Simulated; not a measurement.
# Bands of honeycomb CdO monolayer along high-symmetry lines

Honeycomb CdO monolayer, a = 3.658 Å in the plane. These bands were calculated with the PBE functional (a plane-wave cutoff of 420 eV and 18 × 18 × 1 k-points). Zero is the top of the valence band.

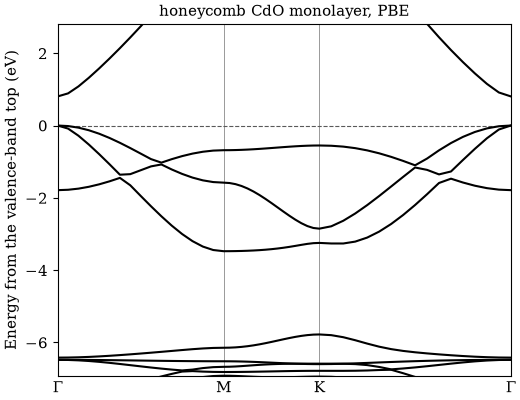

Both band edges lie at Γ on this path. The smallest gap on the path, 0.81 eV, is a vertical one to within 0.01 eV. The uppermost set of filled bands, three in number, spans 3.5 eV on these lines. Gaps from PBE tend to fall short of measured ones, often by a third or more. The run leaves out spin–orbit coupling, which splits some of these bands by up to a few tenths of an eV.

| point | highest filled (eV) | lowest empty (eV) | difference (eV) |
| --- | --- | --- | --- |
| Γ | 0.00 | 0.81 | 0.81 |
| M | −0.68 | 4.94 | 5.63 |
| K | −0.55 | 5.86 | 6.41 |

Some of these levels lie outside the frame of the plot.

The run (SCF, bands and DOS, PBE-D3(BJ), CdO, 2 atoms, k-mesh 18×18×1, cutoff 420 eV) took 10 s on 2 threads of Arm Neoverse V1, shared host.
